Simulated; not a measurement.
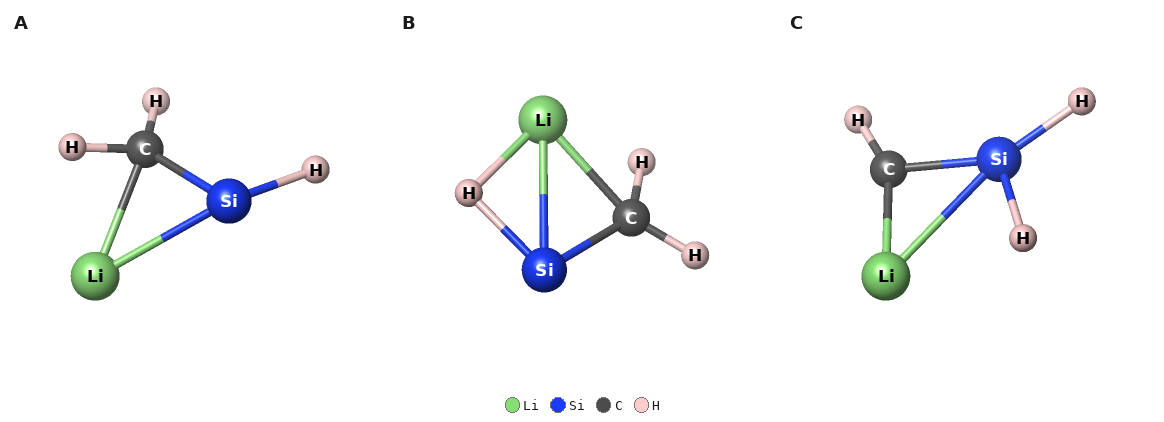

3 stationary structures of one formula. Geometries: PBE-D4/def2-SVP. Electronic energies: PBE-D4/def2-SVP, without zero-point energy. No frequency run is at hand to confirm each as a minimum.

Question: Rank them by energy, lowest first.

Answer: B is lowest; A lies 0.217 eV above it (C1), C lies 0.857 eV above it (Cs).

Timing: 3 timed runs behind this (inputs of 6 atoms) took 9 to 36 s of wall time each, on 2 threads of Intel Xeon Platinum 8259CL. The hosts were shared, and the program was a development build.
